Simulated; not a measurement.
# Calculations on Si23CO48

**1. Relaxation**

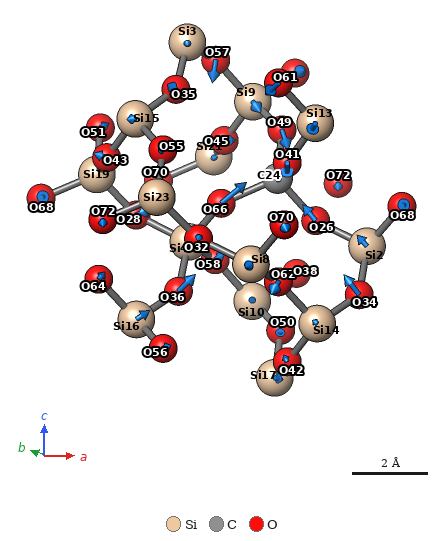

This is a relaxation of a defect cell of composition Si₂₃CO₄₈ (cell charge −1). The starting structure is drawn; blue arrows show the displacements, 3 times their true length.

A ball-and-stick model of the atoms within 5.0 Å of the atom that moves most (axes of the cell of the calculation, reduced to other axes), seen slightly off an axis. Lengths and directions refer to the drawn axes.

The calculation used DFT, PBEsol, PAW, plane waves. Settings: plane-wave cutoff 420 eV; k-point mesh 1 × 1 × 1; mesh shifted by (0.25, 0.25, 0.25); collinear spin; atoms relaxed in a fixed cell; force threshold 0.03 eV/Å; at most 80 steps.

### What happened in the run?

An O atom moves most: 0.31 Å along [2 1 1]. By element the largest moves are O 0.31 Å, Si 0.22 Å, C 0.05 Å. The cell stays as it was. Some distances before and after: C–O 1.664 → 1.392 Å, C–O 1.626 → 1.395 Å, O–Si 1.670 → 1.620 Å, O–Si 1.571 → 1.618 Å. Among the angles between lasting bonds that change: Si–O–Si 141.4° → 153.9°, Si–O–Si 144.2° → 154.4°, Si–O–Si 142.6° → 150.9°. Over 8 geometry steps the energy falls by 3.080 eV per cell of the calculation. Largest force component: 2.8 eV/Å at the start, 0.018 eV/Å at the end.

Limits of the set-up: the cell is charged, on a uniform background, and energies carry no finite-size correction.

**2. Relaxation**

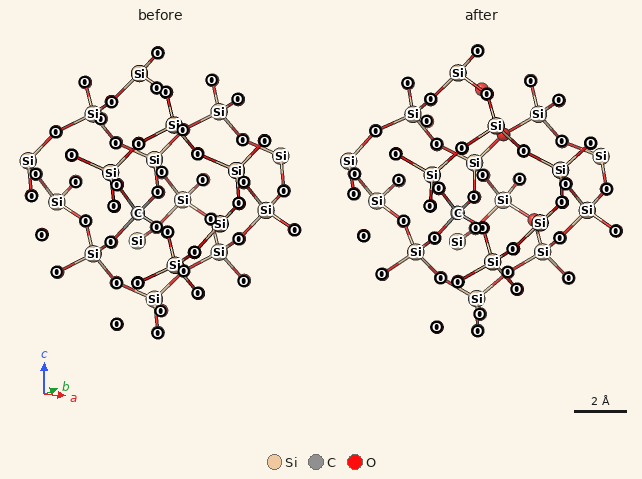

The structure of a defect cell of composition Si$_{23}$CO$_{48}$ before (left) and after (right) a relaxation, at one scale.

Style: ball-and-stick. Shown: the atoms within 5.8 Å of the atom that moves most (axes of the cell of the calculation), slightly off an axis.

Level of theory: DFT, PBEsol, PAW, plane waves. Settings: plane-wave cutoff 420 eV; k-point mesh 1 × 1 × 1; mesh shifted by (0.25, 0.25, 0.25); no spin polarisation; atoms relaxed in a fixed cell; force threshold 0.03 eV/Å; at most 80 steps.

Q: Describe what moved and what it gained.

A: An O atom moves most: 0.31 Å along [−1 −2 −1]. By element the largest moves are O 0.31 Å, Si 0.22 Å, C 0.05 Å. The cell stays as it was. Near-neighbour distances that change, for instance: C–O 1.664 → 1.392 Å, C–O 1.630 → 1.392 Å, C–O 1.609 → 1.396 Å, O–Si 1.545 → 1.628 Å. Bond angles that change, for instance: Si–O–Si 141.4° → 155.3°, Si–O–Si 144.2° → 155.2°, Si–O–Si 143.3° → 152.1°. Over 6 geometry steps the energy falls by 4.815 eV per cell of the calculation. Largest force component: 5.5 eV/Å at the start, 0.017 eV/Å at the end.

**3. Defect**

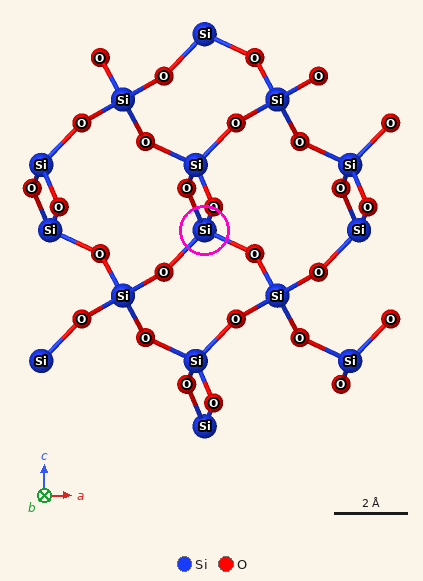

Perfect SiO₂. The picture is a ball-and-stick view of the atoms within 6.0 Å of one point, in a slice 5.0 Å thick across the line of sight, seen along the b axis.

Computed with an electronic-structure code, DFT, PBEsol, PAW, plane waves. Set-up: plane-wave cutoff 420 eV; k-point mesh 1 × 1 × 1; mesh shifted by (0.25, 0.25, 0.25); collinear spin. Fermi-Dirac smearing of 0.01 eV. A uniform background neutralises the charged cell. The axes drawn are those of the host's conventional cell.

A silicon atom is replaced by carbon at the ringed place, in charge state +1. The supercell has 72 sites, and the atoms are relaxed at the host's cell.

### Predict the relaxed surroundings of the defect.

In the host the Si atom has 4 O at 1.62 Å; the C atom ends with 4 O at 1.38 to 1.40 Å. Of the host's atoms, an oxygen atom moves furthest from its site, by 0.28 Å. The C atom itself moves 0.06 Å from where it was put. The cell's net moment is 0.98 μB.

The relaxed defect, seen from the same direction:

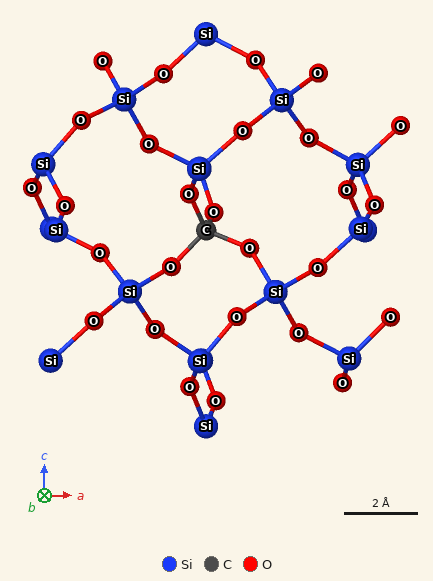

Limits of the set-up: the cell is charged, on a uniform background, and energies carry no finite-size correction.

**4. Defect**

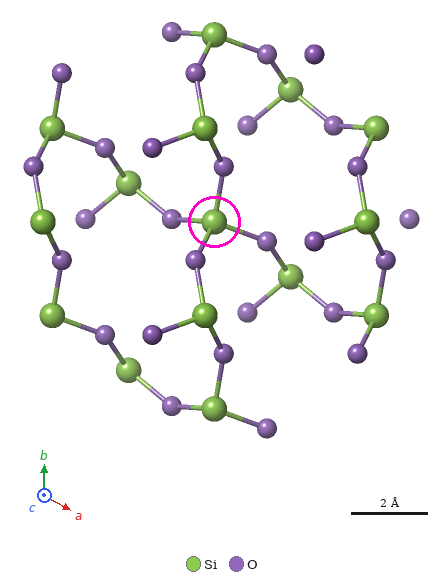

Perfect SiO2. A ball-and-stick model of the atoms within 6.0 Å of one point, in a slice 5.0 Å thick across the line of sight, seen along the c axis.

These are results of an electronic-structure code, DFT, PBEsol, PAW, plane waves, not measurements. Set-up: plane-wave cutoff 420 eV; k-point mesh 1 × 1 × 1; mesh shifted by (0.25, 0.25, 0.25); no spin polarisation. Fermi-Dirac smearing of 0.01 eV. The axes drawn are those of the host's conventional cell.

A silicon atom is replaced by carbon at the ringed place, in charge state 0. The supercell has 72 sites, and the atoms are relaxed at the host's cell.

> Predict the relaxed surroundings of the defect.

In the host the Si atom has 4 O at 1.62 Å; the C atom ends with 4 O at 1.39 to 1.40 Å. Of the host's atoms, an oxygen atom moves furthest from its site, by 0.29 Å. The C atom itself moves 0.07 Å from where it was put.

The relaxed defect, seen from the same direction:

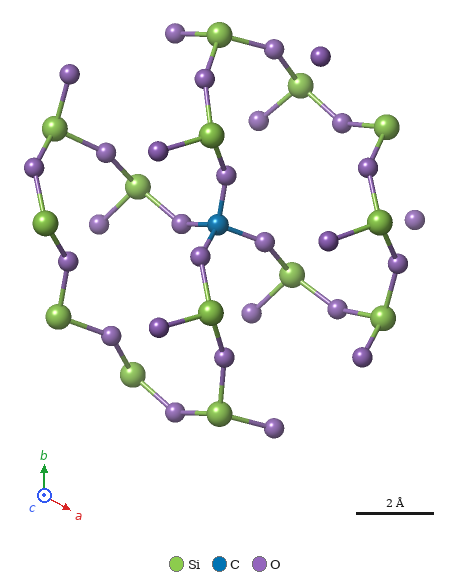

Run times: 3 timed runs behind this (PBEsol relaxation; inputs of 72 atoms) took 4.5 to 8.7 s of wall time each, on one NVIDIA GB200 GPU, with 8 threads of Arm Neoverse V2. Launch command: `dft run in.yaml --threads 8 --pin off --max-ram 118750MiB --runs-dir r --events-out ev --progress --plain --backend cuda --devices 0, --max-vram 170GiB`. The machines were shared, so the times are rough. The program was a development build.
